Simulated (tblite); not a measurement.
```xyz
20
charge 0, multiplicity 1
F     2.8345   -1.1423   -1.5987
B     2.5609   -0.7886   -0.3525
F     3.6452   -0.5633    0.3764
C     1.1271   -0.5362    0.1806
C     0.0118   -1.2949   -0.5517
C    -1.3870   -0.9671   -0.0308
C    -1.8430    0.4533   -0.3576
C    -1.0413    1.5108    0.4013
Si    0.8145    1.3581    0.0295
H     1.0740   -0.7689    1.2477
H     0.1807   -2.3698   -0.4395
H     0.0626   -1.0712   -1.6195
H    -2.0943   -1.6725   -0.4748
H    -1.4131   -1.1143    1.0519
H    -1.7441    0.6232   -1.4319
H    -2.9030    0.5516   -0.1070
H    -1.2266    1.3954    1.4706
H    -1.4021    2.5030    0.1312
H     1.6388    2.0860    0.9982
H     1.0993    1.8185   -1.3362
```

Describe the molecule in this file.

Formula C5H11BF2Si. As SMILES it reads `FB(F)[C@@H]1CCCC[SiH2]1`. Independent rings (smallest set): 1 of 6 members. Among its groups: Si–H bond. This geometry has C1 symmetry. Coordination: 1 B trigonal planar; 5 C tetrahedral; 1 Si tetrahedral.

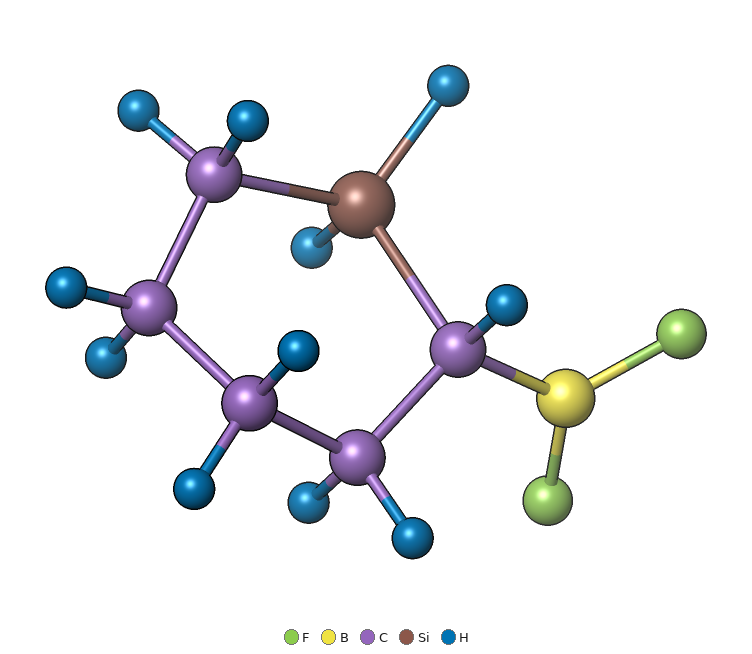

Figure made from data computed with tblite.

Cost: the GFN2-xTB harmonic vibrations run behind this (20 atoms in its input) took 1.4 s of wall time on one thread of Arm Neoverse N1, with a peak memory of 0.18 GiB. The host was shared, so the time is rough.
